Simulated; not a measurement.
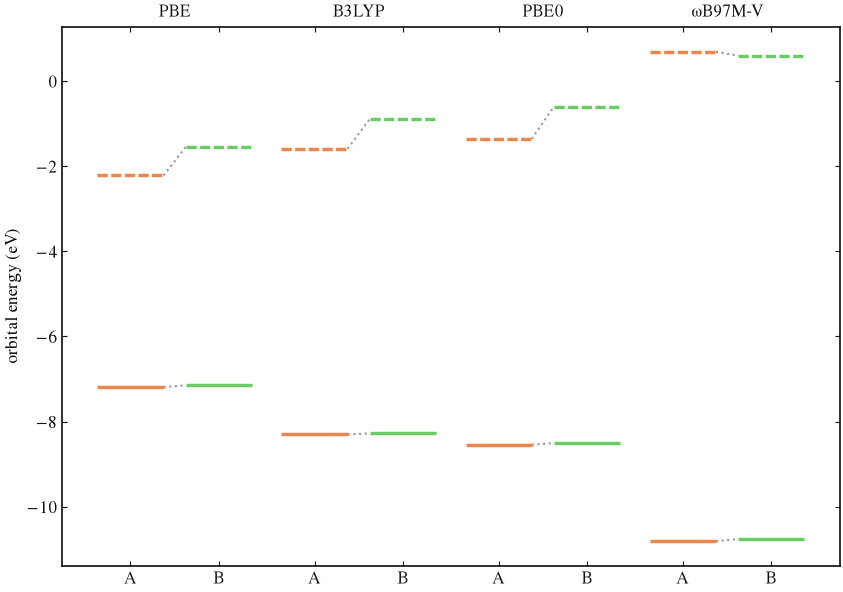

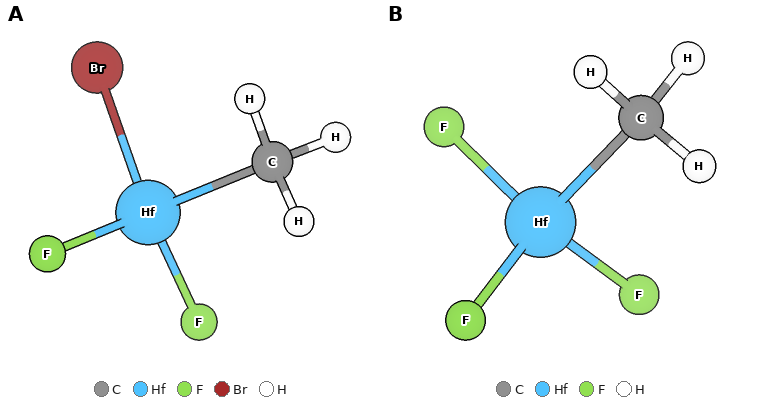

One change: A, CH₃BrF₂Hf (SMILES [CH3][Hf]([F])([F])[Br]), becomes B, CH₃F₃Hf (SMILES [CH3][Hf]([F])([F])[F]). Br on Hf is replaced by F. HOMO (solid) and LUMO (dashed) computed in def2-TZVPP at PBE0-D4/def2-TZVP geometries, both minima by their frequencies, gas phase. Empty levels above zero depend strongly on the basis.

What does the change do to HOMO and LUMO?

PBE: the HOMO rises by 0.04 eV, the LUMO rises by 0.67 eV, and the separation goes from 4.97 to 5.60 eV. B3LYP: the HOMO rises by 0.02 eV, the LUMO rises by 0.70 eV, and the separation goes from 6.71 to 7.39 eV. PBE0: the HOMO rises by 0.04 eV, the LUMO rises by 0.76 eV, and the separation goes from 7.19 to 7.90 eV. ωB97M-V: the HOMO rises by 0.05 eV, the LUMO falls by 0.09 eV, and the separation goes from 11.50 to 11.36 eV.

Do the functionals agree on the effect?

Not on every direction; the HOMO shift lies between 0.02 and 0.05 eV and the LUMO shift between −0.09 and 0.76 eV, while the separations themselves differ by up to 6.5 eV between functionals.

Note: core potentials past krypton; spin-orbit coupling is left out, and with Hf it can shift these values.
